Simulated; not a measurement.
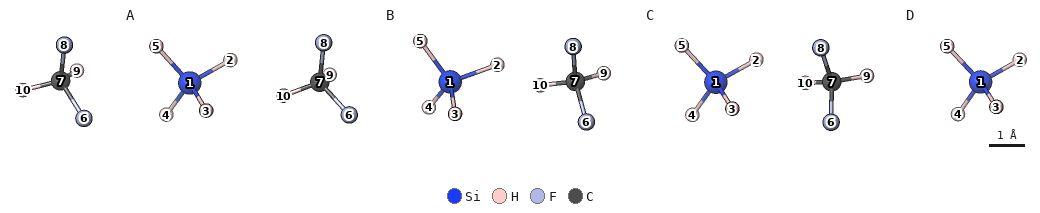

4 geometries from one relaxation of CH6F2Si (coarse preliminary run), in shuffled order. Style: ball-and-stick. Shown face on.

Computed with an electronic-structure code, RKS PBE-D4/def2-SVP. (force threshold 0.03 eV/Å; at most 250 steps)

Q: Put them in the order of the run, from the start to the converged end.

A: D, C, A, B. They are steps 0, 4, 7, 14, at +4.65 kcal/mol, +2.17 kcal/mol, +0.46 kcal/mol relative to the last. The atom that moves furthest after the best rigid fit is F6 (1.15 Å). Largest moves by element: F 1.15 Å, H 0.92 Å, Si 0.32 Å, C 0.25 Å. Some distances before and after: Si1–H2 1.460 → 1.504 Å, Si1–H5 1.465 → 1.501 Å, F6–C7 1.344 → 1.366 Å, C7–H10 1.099 → 1.115 Å. After 14 geometry steps the energy has fallen by 4.65 kcal/mol. Largest force component: 0.8 eV/Å at the start, 0.013 eV/Å at the end.

Limits of the set-up: the start holds two separate molecules, 2.5 Å apart at their closest, whose relative position is a soft coordinate.

The run behind this (10 atoms in its input) took 8.5 s of wall time on 4 threads of Intel Xeon Platinum 8581C. Command: `dft run in.yaml --threads 4 --pin off --events-out ev --progress --plain --max-ram 9574MiB`. The host was shared with other jobs. The program was a development build.
